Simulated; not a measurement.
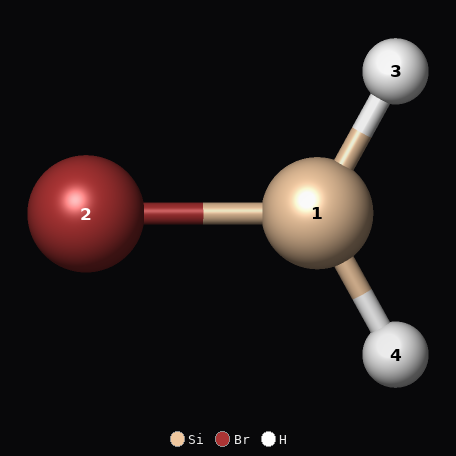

The atoms are numbered. State: charge +1, singlet. The geometry was computed by an optimisation with PBE0-D4/def2-TZVP. No frequency run is at hand to confirm it as a minimum.

Give the bond lengths.

| bond | length (Å) | order |
| --- | --- | --- |
| Si1–Br2 | 2.099 | single |
| Si1–H3 | 1.472 | single |
| Si1–H4 | 1.472 | single |

The PBE0-D4/def2-TZVP relaxation behind this (4 atoms in its input) needed 4.9 s of wall time on 2 threads of Intel Xeon Platinum 8488C. The host was shared with other jobs. The program was a development build.
